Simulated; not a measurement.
# H8OSi2: the cost of one run

Program: an electronic-structure code, Gaussian basis. Level of theory: PBE0-D4, def2-SVP first, then def2-TZVP. These are calculated values, not measurements.

152 further runs of the same task are left out: 152 set aside as unsound or not needed. Runs told in other sessions of the task aren't counted.

## (1) The system as given

The guess: 11 atoms, charge 0, spin multiplicity 1.

Atoms are counted from 1 here; the program's logs count them from 0.

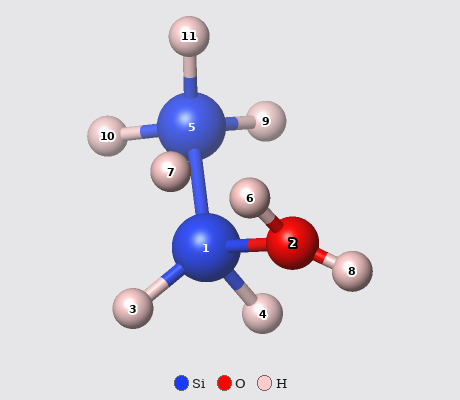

Start geometry, drawn with silicon blue, oxygen red, hydrogen pink; atoms are numbered from 1 in the order of the file.

As a file:

```xyz
11
charge 0, multiplicity 1
Si   -0.3557   -0.6602   -0.1711
O     1.0948   -0.9309   -1.1910
H    -0.8528   -1.9200    0.3624
H    -1.2165   -0.5730   -1.3928
Si   -0.6394    1.3861    0.8116
H     1.7245   -1.0578   -0.2951
H     1.2512   -0.9729    0.8906
H     1.2135   -0.9467   -2.1563
H    -1.0235    2.4267   -0.1516
H    -1.7265    1.3165    1.7878
H     0.5304    1.9322    1.5054
```

Distances that are to change: Si1–H7 1.95 Å, O2–H6 1.10 Å, Si1–O2 1.79 Å, H6–H7 1.28 Å.

## (2) Relaxing the guess with the reacting distances held

Contents of hold/in.yaml:

```yaml
crystal:
  periodic: [false, false, false]
  atoms:
    - {symbol: Si, position_ang: [-0.355700, -0.660200, -0.171100]}
    - {symbol: O, position_ang: [1.094800, -0.930900, -1.191000]}
    - {symbol: H, position_ang: [-0.852800, -1.920000, 0.362400]}
    - {symbol: H, position_ang: [-1.216500, -0.573000, -1.392800]}
    - {symbol: Si, position_ang: [-0.639400, 1.386100, 0.811600]}
    - {symbol: H, position_ang: [1.724500, -1.057800, -0.295100]}
    - {symbol: H, position_ang: [1.251200, -0.972900, 0.890600]}
    - {symbol: H, position_ang: [1.213500, -0.946700, -2.156300]}
    - {symbol: H, position_ang: [-1.023500, 2.426700, -0.151600]}
    - {symbol: H, position_ang: [-1.726500, 1.316500, 1.787800]}
    - {symbol: H, position_ang: [0.530400, 1.932200, 1.505400]}
basis:
  gaussian: {orbitals: def2-SVP}
hamiltonian: {xc: pbe0, dispersion: d4}
relax: {f_tol: 0.04, max_steps: 150, escape_saddle: false, constraints: [{distance: [0, 6]}, {distance: [1, 5]}, {distance: [0, 1]}, {distance: [5, 6]}]}
```

Run with:

```bash
> dft run in.yaml --threads 4 --pin off --events-out ev --progress --plain --max-ram 9574MiB
```

**Question.** How long does this run take on 4 threads of Arm Neoverse V1, shared host?

About 12 s.
